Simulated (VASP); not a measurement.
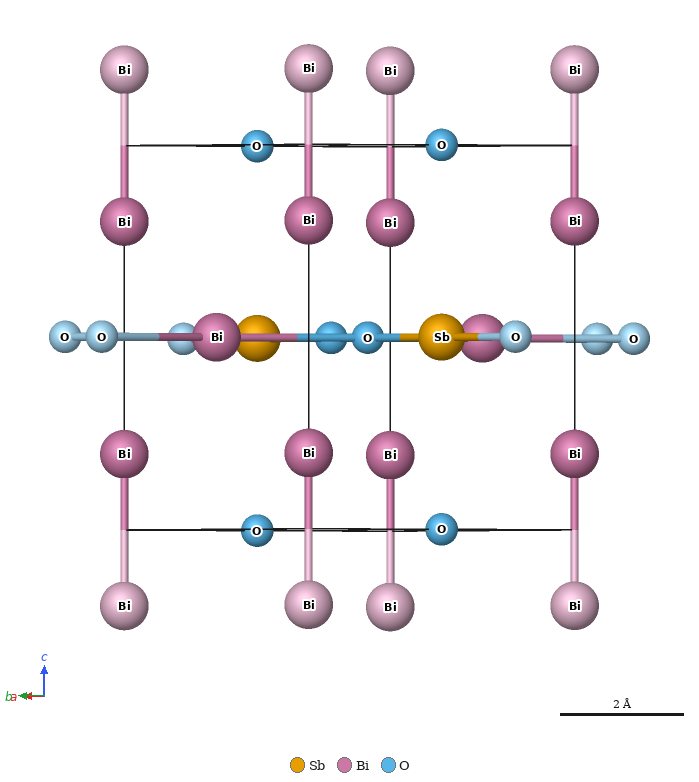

The structure as given in the input (ball-and-stick view of the cell of the calculation, seen at an oblique angle; neighbours outside the cell are drawn fainter).

## Geometry relaxation of Bi3SbO3 (part 1 of 8)

System: Bi3SbO3 (Pmmm, 7 atoms in the cell).
Method: Kohn-Sham DFT of a periodic cell, PBE, VASP PAW PBE potentials, recommended, no spin polarisation (VASP 6.6.1).

The structure was built on a prototype by a generator; it need not be a known phase. The run did not end well.

### INCAR
```
ALGO = Fast
EDIFF = 1E-4
EDIFFG = -0.08
ENCUT = 520
GGA = PE
IBRION = 2
ISIF = 3
ISMEAR = 0
LASPH = True
LCHARG = False
LREAL = False
LWAVE = False
NELM = 60
NSW = 24
PREC = Normal
SIGMA = 0.15
```

### KPOINTS
```
k-points
0
Gamma
  3 3 3
```

### POSCAR
```
Bi3SbO3
1.0
    4.9903759700      0.0000000000      0.0000000000
    0.0000000000      5.4388177700      0.0000000000
    0.0000000000      0.0000000000      6.2725884600
Sb Bi O
1 3 3
Direct
    0.0000000000      0.5000000000      0.5000000000
    0.0000000000      0.0000000000      0.8025922400
    0.0000000000      0.0000000000      0.1974077600
    0.5000000000      0.0000000000      0.5000000000
    0.0000000000      0.5000000000      0.0000000000
    0.5994847300      0.5000000000      0.5000000000
    0.4005152700      0.5000000000      0.5000000000
```

Machine: 1 thread of Intel Xeon (Sapphire Rapids), 64 GiB of memory available, shared host.

Command:
```bash
cat potpaw_PBE.64/Sb/POTCAR potpaw_PBE.64/Bi_d/POTCAR potpaw_PBE.64/O/POTCAR > POTCAR
mpirun -np 1 vasp_std > vasp.out
```

### OSZICAR
```
N       E                     dE             d eps       ncg     rms          rms(c)
DAV:   1     0.846549543605E+03    0.84655E+03   -0.34023E+04   640   0.187E+03
DAV:   2     0.101238169722E+03   -0.74531E+03   -0.72842E+03   680   0.523E+02
DAV:   3    -0.181815472550E+02   -0.11942E+03   -0.11617E+03   816   0.217E+02
DAV:   4    -0.253846542226E+02   -0.72031E+01   -0.71144E+01   728   0.544E+01
DAV:   5    -0.257070139780E+02   -0.32236E+00   -0.32178E+00   872   0.112E+01    0.157E+01
RMM:   6    -0.241517567989E+02    0.15553E+01   -0.17212E+01   678   0.145E+01    0.234E+01
RMM:   7    -0.218232634441E+02    0.23285E+01   -0.59018E+00   685   0.103E+01    0.983E+00
RMM:   8    -0.205085155008E+02    0.13147E+01   -0.97904E-01   758   0.464E+00    0.551E+00
RMM:   9    -0.198167229924E+02    0.69179E+00   -0.75372E-01   704   0.332E+00    0.228E+00
RMM:  10    -0.197161401323E+02    0.10058E+00   -0.25433E-01   742   0.202E+00    0.115E+00
RMM:  11    -0.196954186711E+02    0.20721E-01   -0.88581E-02   752   0.153E+00    0.334E-01
RMM:  12    -0.196967612887E+02   -0.13426E-02   -0.20951E-02   825   0.705E-01    0.159E-01
RMM:  13    -0.196978159637E+02   -0.10547E-02   -0.41204E-03   705   0.330E-01    0.109E-01
RMM:  14    -0.196978235079E+02   -0.75441E-05   -0.15101E-03   619   0.171E-01    0.255E-02
RMM:  15    -0.196978595741E+02   -0.36066E-04   -0.35456E-04   468   0.976E-02
   1 F= -.19697860E+02 E0= -.19668274E+02  d E =-.196979E+02
       N       E                     dE             d eps       ncg     rms          rms(c)
DAV:   1     0.571447011078E+03    0.59114E+03   -0.17654E+04  1016   0.127E+03    0.129E+03
RMM:   2     0.674188144917E+03    0.10274E+03   -0.17612E+03   833   0.289E+02    0.129E+03
RMM:   3     0.669385064742E+03   -0.48031E+01   -0.45439E+02   821   0.187E+02    0.149E+03
RMM:   4     0.489065457215E+03   -0.18032E+03   -0.64761E+02   840   0.178E+02    0.322E+03
RMM:   5     0.593109476034E+03    0.10404E+03   -0.69763E+02   905   0.155E+02    0.260E+02
RMM:   6     0.669875711314E+03    0.76766E+02   -0.14981E+02   802   0.605E+01    0.381E+02
RMM:   7     0.233955568165E+03   -0.43592E+03   -0.78203E+02   962   0.134E+02    0.255E+03
RMM:   8     0.567948942967E+03    0.33399E+03   -0.24388E+02   841   0.768E+01    0.144E+03
RMM:   9     0.591982415881E+03    0.24033E+02   -0.44786E+01   880   0.289E+01    0.145E+03
RMM:  10     0.686050856238E+03    0.94068E+02   -0.64405E+02   948   0.116E+02    0.859E+01
RMM:  11     0.711771111056E+03    0.25720E+02   -0.40478E+01   826   0.314E+01    0.150E+02
RMM:  12     0.719926166317E+03    0.81551E+01   -0.35495E+01   847   0.204E+01    0.123E+01
RMM:  13     0.719188735660E+03   -0.73743E+00   -0.55232E+00   982   0.889E+00    0.273E+01
RMM:  14     0.717904394962E+03   -0.12843E+01   -0.32308E+00   815   0.751E+00    0.496E+01
RMM:  15     0.718780388598E+03    0.87599E+00   -0.14404E+00   817   0.543E+00    0.592E+01
RMM:  16     0.719055723801E+03    0.27534E+00   -0.13095E+00   941   0.336E+00    0.536E+01
RMM:  17     0.719105689548E+03    0.49966E-01   -0.29638E-01   873   0.365E+00    0.213E+01
RMM:  18     0.719023309965E+03   -0.82380E-01   -0.14141E+00   909   0.430E+00    0.141E+01
RMM:  19     0.719034305055E+03    0.10995E-01    0.17723E-01  1070   0.245E+00    0.152E+01
RMM:  20     0.718885472193E+03   -0.14883E+00   -0.21262E-01   998   0.216E+00    0.203E+01
RMM:  21     0.719077117879E+03    0.19165E+00    0.15102E-01   901   0.209E+00    0.142E+01
RMM:  22     0.719133892574E+03    0.56775E-01   -0.59980E-02   915   0.181E+00    0.765E+00
RMM:  23     0.719084029820E+03   -0.49863E-01    0.18560E-01   886   0.187E+00    0.926E+00
RMM:  24     0.719159911260E+03    0.75881E-01    0.21465E-02   907   0.167E+00    0.840E+00
RMM:  25     0.719229291024E+03    0.69380E-01    0.29636E-01   901   0.174E+00    0.670E+00
RMM:  26     0.719265731871E+03    0.36441E-01    0.16322E-01   883   0.153E+00    0.352E+00
RMM:  27     0.719278292382E+03    0.12561E-01    0.10672E-01   871   0.148E+00    0.232E+00
RMM:  28     0.719278037822E+03   -0.25456E-03    0.69285E-02   841   0.136E+00    0.367E+00
RMM:  29     0.719309813399E+03    0.31776E-01    0.21065E-01   881   0.136E+00    0.303E+00
RMM:  30     0.719329477621E+03    0.19664E-01    0.16083E-01   839   0.134E+00    0.392E+00
RMM:  31     0.719347314138E+03    0.17837E-01    0.16546E-01   703   0.128E+00    0.385E+00
RMM:  32     0.719359044440E+03    0.11730E-01    0.10398E-01   930   0.141E+00    0.389E+00
RMM:  33     0.719371998500E+03    0.12954E-01    0.11952E-01   829   0.128E+00    0.421E+00
RMM:  34     0.719396175198E+03    0.24177E-01    0.20238E-01   767   0.125E+00    0.420E+00
RMM:  35     0.719417620022E+03    0.21445E-01    0.18965E-01   649   0.121E+00    0.448E+00
RMM:  36     0.719444905587E+03    0.27286E-01    0.23773E-01   659   0.123E+00    0.428E+00
RMM:  37     0.719458708380E+03    0.13803E-01    0.10677E-01   634   0.128E+00    0.427E+00
RMM:  38     0.719482760981E+03    0.24053E-01    0.21730E-01   673   0.125E+00    0.397E+00
RMM:  39     0.719511442691E+03    0.28682E-01    0.25003E-01   664   0.123E+00    0.396E+00
RMM:  40     0.719552190136E+03    0.40747E-01    0.34297E-01   779   0.129E+00    0.318E+00
RMM:  41     0.719591655851E+03    0.39466E-01    0.32443E-01   796   0.131E+00    0.330E+00
RMM:  42     0.719635030370E+03    0.43375E-01    0.37271E-01   835   0.131E+00    0.191E+00
RMM:  43     0.719676973444E+03    0.41943E-01    0.36070E-01   656   0.126E+00    0.164E+00
RMM:  44     0.719721102335E+03    0.44129E-01    0.39142E-01   627   0.124E+00    0.165E+00
RMM:  45     0.719737919066E+03    0.16817E-01    0.11194E-01   666   0.135E+00    0.150E+00
RMM:  46     0.719740112797E+03    0.21937E-02   -0.25342E-03   614   0.132E+00    0.143E+00
RMM:  47     0.719741192922E+03    0.10801E-02    0.12055E-03   645   0.129E+00    0.159E+00
RMM:  48     0.719743418127E+03    0.22252E-02    0.19437E-02   610   0.126E+00    0.178E+00
RMM:  49     0.719748069883E+03    0.46518E-02    0.41402E-02   609   0.123E+00    0.182E+00
RMM:  50     0.719755250808E+03    0.71809E-02    0.63022E-02   612   0.122E+00    0.192E+00
RMM:  51     0.719764017522E+03    0.87667E-02    0.77894E-02   604   0.120E+00    0.188E+00
RMM:  52     0.719776119273E+03    0.12102E-01    0.10942E-01   593   0.119E+00    0.192E+00
RMM:  53     0.719789730303E+03    0.13611E-01    0.12296E-01   565   0.118E+00    0.192E+00
RMM:  54     0.719807204276E+03    0.17474E-01    0.15366E-01   664   0.119E+00    0.209E+00
RMM:  55     0.719823486246E+03    0.16282E-01    0.14354E-01   661   0.118E+00    0.222E+00
RMM:  56     0.719842033673E+03    0.18547E-01    0.16562E-01   598   0.117E+00    0.223E+00
RMM:  57     0.719855473142E+03    0.13439E-01    0.11398E-01   612   0.117E+00    0.227E+00
RMM:  58     0.719880991474E+03    0.25518E-01    0.23498E-01   629   0.115E+00    0.233E+00
RMM:  59     0.719910731215E+03    0.29740E-01    0.26905E-01   622   0.113E+00    0.228E+00
RMM:  60     0.719945516039E+03    0.34785E-01    0.31560E-01   579   0.112E+00
   2 F= 0.71994552E+03 E0= 0.71998182E+03  d E =0.739643E+03
       N       E                     dE             d eps       ncg     rms          rms(c)
DAV:   1     0.297836774789E+03   -0.42207E+03   -0.20377E+04   840   0.739E+02    0.694E+02
RMM:   2     0.558337584568E+03    0.26050E+03   -0.14475E+03   794   0.214E+02    0.677E+02
RMM:   3     0.617246338286E+03    0.58909E+02   -0.27731E+02   744   0.109E+02    0.711E+02
RMM:   4    -0.118025900841E+03   -0.73527E+03   -0.14477E+03  1070   0.233E+02    0.349E+03
RMM:   5     0.723171309076E+03    0.84120E+03   -0.62700E+02   788   0.130E+02    0.310E+02
RMM:   6     0.723212233756E+03    0.40925E-01   -0.47866E+01   685   0.381E+01    0.120E+02
RMM:   7     0.725027038578E+03    0.18148E+01   -0.45793E+00   719   0.176E+01    0.178E+01
RMM:   8     0.725707460310E+03    0.68042E+00   -0.17887E-01   743   0.851E+00    0.237E+01
RMM:   9     0.726228315782E+03    0.52086E+00   -0.27215E-01   745   0.484E+00    0.560E+01
RMM:  10     0.726564066518E+03    0.33575E+00   -0.13126E+00   755   0.451E+00    0.234E+01
RMM:  11     0.727326880906E+03    0.76281E+00   -0.11086E+00   747   0.430E+00    0.280E+01
RMM:  12     0.727498805881E+03    0.17192E+00   -0.71011E-01   770   0.257E+00    0.992E+00
RMM:  13     0.727538240645E+03    0.39435E-01   -0.47283E-01   763   0.168E+00    0.228E+01
RMM:  14     0.727509226564E+03   -0.29014E-01   -0.34488E-01   768   0.146E+00    0.157E+01
RMM:  15     0.727484412890E+03   -0.24814E-01   -0.26451E-01   767   0.133E+00    0.215E+00
RMM:  16     0.727464229576E+03   -0.20183E-01   -0.20499E-01   767   0.967E-01    0.423E+00
RMM:  17     0.727441911642E+03   -0.22318E-01   -0.98060E-02   755   0.853E-01    0.189E+00
RMM:  18     0.727430882618E+03   -0.11029E-01   -0.99394E-02   637   0.740E-01    0.273E+00
RMM:  19     0.727424676914E+03   -0.62057E-02   -0.70577E-02   595   0.668E-01    0.552E-01
RMM:  20     0.727419885945E+03   -0.47910E-02   -0.59216E-02   566   0.599E-01    0.280E-01
RMM:  21     0.727416898627E+03   -0.29873E-02   -0.40585E-02   524   0.555E-01    0.819E-02
RMM:  22     0.727412549630E+03   -0.43490E-02   -0.51890E-02   473   0.529E-01    0.224E-01
RMM:  23     0.727412532937E+03   -0.16693E-04   -0.12234E-02   562   0.524E-01    0.484E-01
RMM:  24     0.727410027873E+03   -0.25051E-02   -0.35747E-02   562   0.499E-01    0.670E-01
RMM:  25     0.727409793478E+03   -0.23440E-03   -0.10269E-02   525   0.469E-01    0.610E-01
RMM:  26     0.727407819461E+03   -0.19740E-02   -0.27343E-02   520   0.455E-01    0.782E-01
RMM:  27     0.727408072949E+03    0.25349E-03   -0.41270E-03   558   0.447E-01    0.770E-01
RMM:  28     0.727406547178E+03   -0.15258E-02   -0.19537E-02   581   0.447E-01    0.827E-01
RMM:  29     0.727406256724E+03   -0.29045E-03   -0.79584E-03   433   0.411E-01    0.525E-01
RMM:  30     0.727405292537E+03   -0.96419E-03   -0.14685E-02   389   0.400E-01    0.104E-01
RMM:  31     0.727405026686E+03   -0.26585E-03   -0.73809E-03   391   0.390E-01    0.486E-02
RMM:  32     0.727404333275E+03   -0.69341E-03   -0.11611E-02   348   0.383E-01    0.154E-01
RMM:  33     0.727404280178E+03   -0.53097E-04   -0.51239E-03   341   0.375E-01    0.216E-01
RMM:  34     0.727403751765E+03   -0.52841E-03   -0.97928E-03   338   0.369E-01    0.286E-01
RMM:  35     0.727403775394E+03    0.23630E-04   -0.40379E-03   357   0.364E-01    0.336E-01
RMM:  36     0.727403450232E+03   -0.32516E-03   -0.76523E-03   330   0.358E-01    0.384E-01
RMM:  37     0.727403646875E+03    0.19664E-03   -0.22727E-03   346   0.354E-01    0.437E-01
RMM:  38     0.727403495193E+03   -0.15168E-03   -0.58424E-03   338   0.349E-01    0.479E-01
RMM:  39     0.727403849814E+03    0.35462E-03   -0.68473E-04   348   0.345E-01    0.493E-01
RMM:  40     0.727403794430E+03   -0.55384E-04   -0.48487E-03   328   0.340E-01    0.499E-01
RMM:  41     0.727404195964E+03    0.40153E-03   -0.20991E-04   323   0.336E-01    0.488E-01
RMM:  42     0.727404338330E+03    0.14237E-03   -0.27693E-03   333   0.333E-01    0.508E-01
RMM:  43     0.727404888049E+03    0.54972E-03    0.13610E-03   323   0.329E-01    0.463E-01
RMM:  44     0.727405076824E+03    0.18878E-03   -0.21305E-03   328   0.326E-01    0.484E-01
RMM:  45     0.727405709993E+03    0.63317E-03    0.22797E-03   331   0.323E-01    0.450E-01
RMM:  46     0.727405948624E+03    0.23863E-03   -0.16286E-03   337   0.321E-01    0.461E-01
RMM:  47     0.727406635855E+03    0.68723E-03    0.28370E-03   326   0.318E-01    0.424E-01
RMM:  48     0.727406929877E+03    0.29402E-03   -0.10016E-03   329   0.315E-01    0.428E-01
RMM:  49     0.727407619503E+03    0.68963E-03    0.29652E-03   325   0.313E-01    0.398E-01
RMM:  50     0.727407585144E+03   -0.34358E-04   -0.42459E-03   322   0.310E-01    0.379E-01
RMM:  51     0.727408680089E+03    0.10949E-02    0.68389E-03   324   0.308E-01    0.378E-01
RMM:  52     0.727408986587E+03    0.30650E-03   -0.40567E-04   339   0.306E-01    0.370E-01
RMM:  53     0.727409701999E+03    0.71541E-03    0.34047E-03   333   0.303E-01    0.346E-01
RMM:  54     0.727410043616E+03    0.34162E-03   -0.36734E-04   341   0.301E-01    0.336E-01
RMM:  55     0.727410703141E+03    0.65953E-03    0.29389E-03   329   0.298E-01    0.322E-01
RMM:  56     0.727411074001E+03    0.37086E-03   -0.30511E-05   329   0.296E-01    0.313E-01
RMM:  57     0.727411707800E+03    0.63380E-03    0.28113E-03   338   0.294E-01    0.299E-01
RMM:  58     0.727412026782E+03    0.31898E-03   -0.44118E-04   321   0.292E-01    0.292E-01
RMM:  59     0.727412634403E+03    0.60762E-03    0.24720E-03   325   0.289E-01    0.295E-01
RMM:  60     0.727412957624E+03    0.32322E-03   -0.34437E-04   325   0.288E-01
   3 F= 0.72741296E+03 E0= 0.72745201E+03  d E =0.747111E+03
       N       E                     dE             d eps       ncg     rms          rms(c)
DAV:   1     0.232262387682E+04    0.15952E+04   -0.15298E+04  1104   0.425E+02    0.232E+03
RMM:   2     0.304918759540E+04    0.72656E+03   -0.14236E+03   843   0.165E+02    0.143E+03
RMM:   3     0.334302397840E+04    0.29384E+03   -0.99528E+02   874   0.136E+02    0.440E+01
RMM:   4     0.331262409422E+04   -0.30400E+02   -0.36945E+02   971   0.760E+01    0.483E+01
RMM:   5     0.329421432340E+04   -0.18410E+02   -0.19692E+02  1039   0.485E+01    0.544E+01
RMM:   6     0.328532578473E+04   -0.88885E+01   -0.82373E+01  1053   0.355E+01    0.568E+01
RMM:   7     0.326660321882E+04   -0.18723E+02   -0.76454E+01  1019   0.324E+01    0.864E+01
RMM:   8     0.321813930563E+04   -0.48464E+02   -0.80316E+01  1021   0.404E+01    0.127E+02
RMM:   9     0.328359163013E+04    0.65452E+02   -0.10576E+01   974   0.322E+01    0.499E+01
RMM:  10     0.329006080134E+04    0.64692E+01    0.48408E-01  1002   0.239E+01    0.387E+01
RMM:  11     0.328571255593E+04   -0.43482E+01    0.10643E+01   992   0.205E+01    0.517E+01
RMM:  12     0.329592232186E+04    0.10210E+02   -0.39909E+00   961   0.193E+01    0.442E+01
RMM:  13     0.330297836505E+04    0.70560E+01   -0.37727E+01   988   0.229E+01    0.151E+01
RMM:  14     0.330257607605E+04   -0.40229E+00   -0.25544E+00  1023   0.166E+01    0.105E+01
RMM:  15     0.330140354789E+04   -0.11725E+01   -0.94714E+00  1001   0.150E+01    0.734E+00
RMM:  16     0.330260909342E+04    0.12055E+01    0.10450E+01   991   0.139E+01    0.648E+00
RMM:  17     0.330243741177E+04   -0.17168E+00    0.17576E+00  1010   0.126E+01    0.201E+01
RMM:  18     0.330264788967E+04    0.21048E+00    0.14266E+00  1044   0.111E+01    0.192E+01
RMM:  19     0.330273914048E+04    0.91251E-01   -0.10844E+00  1019   0.103E+01    0.130E+01
RMM:  20     0.330277259772E+04    0.33457E-01   -0.23692E+00   994   0.106E+01    0.412E+00
RMM:  21     0.330246521847E+04   -0.30738E+00   -0.24155E+00  1028   0.102E+01    0.655E+00
RMM:  22     0.330236834964E+04   -0.96869E-01   -0.51454E-01  1025   0.972E+00    0.373E+00
RMM:  23     0.330237668116E+04    0.83315E-02   -0.15098E-01  1001   0.929E+00    0.318E+00
RMM:  24     0.330245228257E+04    0.75601E-01    0.19783E-01  1017   0.877E+00    0.489E+00
RMM:  25     0.330241092572E+04   -0.41357E-01   -0.58222E-01  1019   0.833E+00    0.149E+00
RMM:  26     0.330240253336E+04   -0.83924E-02   -0.15288E-01   988   0.806E+00    0.106E+00
RMM:  27     0.330230627047E+04   -0.96263E-01   -0.86158E-01   966   0.788E+00    0.337E+00
RMM:  28     0.330235006710E+04    0.43797E-01    0.21327E-01  1006   0.768E+00    0.190E+00
RMM:  29     0.330231600531E+04   -0.34062E-01   -0.41412E-01   969   0.741E+00    0.735E-01
RMM:  30     0.330231030231E+04   -0.57030E-02   -0.11193E-01   967   0.719E+00    0.536E-01
RMM:  31     0.330227215080E+04   -0.38152E-01   -0.38822E-01   959   0.700E+00    0.442E-01
RMM:  32     0.330224863747E+04   -0.23513E-01   -0.24468E-01   960   0.681E+00    0.172E+00
RMM:  33     0.330221391697E+04   -0.34721E-01   -0.36912E-01   952   0.665E+00    0.123E+00
RMM:  34     0.330219239230E+04   -0.21525E-01   -0.24107E-01   925   0.649E+00    0.110E+00
RMM:  35     0.330216044927E+04   -0.31943E-01   -0.34895E-01   923   0.637E+00    0.723E-01
RMM:  36     0.330213937357E+04   -0.21076E-01   -0.24073E-01   930   0.623E+00    0.394E-01
RMM:  37     0.330211045955E+04   -0.28914E-01   -0.31908E-01   918   0.613E+00    0.524E-01
RMM:  38     0.330209008303E+04   -0.20377E-01   -0.23169E-01   895   0.602E+00    0.746E-01
RMM:  39     0.330206594859E+04   -0.24134E-01   -0.27094E-01   894   0.593E+00    0.904E-01
RMM:  40     0.330204440190E+04   -0.21547E-01   -0.24118E-01   906   0.582E+00    0.159E+00
RMM:  41     0.330202148990E+04   -0.22912E-01   -0.25670E-01   871   0.573E+00    0.185E+00
RMM:  42     0.330200248385E+04   -0.19006E-01   -0.21636E-01   897   0.563E+00    0.207E+00
RMM:  43     0.330198437311E+04   -0.18111E-01   -0.20890E-01   865   0.555E+00    0.228E+00
RMM:  44     0.330196577047E+04   -0.18603E-01   -0.21094E-01   888   0.547E+00    0.247E+00
RMM:  45     0.330194977941E+04   -0.15991E-01   -0.18599E-01   874   0.540E+00    0.268E+00
RMM:  46     0.330193213074E+04   -0.17649E-01   -0.20136E-01   868   0.532E+00    0.287E+00
RMM:  47     0.330191550713E+04   -0.16624E-01   -0.17755E-01   869   0.525E+00    0.312E+00
RMM:  48     0.330189738357E+04   -0.18124E-01   -0.20430E-01   898   0.517E+00    0.335E+00
RMM:  49     0.330188544285E+04   -0.11941E-01   -0.13935E-01   870   0.510E+00    0.347E+00
RMM:  50     0.330187412221E+04   -0.11321E-01   -0.14250E-01   873   0.502E+00    0.357E+00
RMM:  51     0.330185921113E+04   -0.14911E-01   -0.16949E-01   843   0.496E+00    0.384E+00
RMM:  52     0.330184929930E+04   -0.99118E-02   -0.11534E-01   873   0.489E+00    0.399E+00
RMM:  53     0.330183395843E+04   -0.15341E-01   -0.17118E-01   824   0.481E+00    0.421E+00
RMM:  54     0.330182489305E+04   -0.90654E-02   -0.11392E-01   845   0.474E+00    0.418E+00
RMM:  55     0.330181179577E+04   -0.13097E-01   -0.15377E-01   829   0.469E+00    0.421E+00
RMM:  56     0.330180413706E+04   -0.76587E-02   -0.98988E-02   812   0.463E+00    0.419E+00
RMM:  57     0.330179199446E+04   -0.12143E-01   -0.14503E-01   817   0.457E+00    0.424E+00
RMM:  58     0.330178530978E+04   -0.66847E-02   -0.88754E-02   809   0.452E+00    0.419E+00
RMM:  59     0.330177325912E+04   -0.12051E-01   -0.14322E-01   813   0.447E+00    0.428E+00
RMM:  60     0.330176647538E+04   -0.67837E-02   -0.87019E-02   818   0.442E+00
   4 F= 0.33017665E+04 E0= 0.33017759E+04  d E =0.332146E+04
       N       E                     dE             d eps       ncg     rms          rms(c)
DAV:   1    -0.120167573100E+04   -0.45034E+04   -0.65042E+03   968   0.295E+02    0.288E+02
RMM:   2     0.224118768140E+04    0.34429E+04   -0.64557E+02   783   0.814E+01    0.163E+02
RMM:   3     0.417325434667E+04    0.19321E+04   -0.61448E+02  1071   0.114E+02    0.218E+01
```

The PBE cell relaxation behind this (7 atoms in its input) lasted 41 min of wall time on one MPI rank of Intel Xeon Platinum 8488C (Sapphire Rapids). The machine was shared with other jobs, which can slow a run.
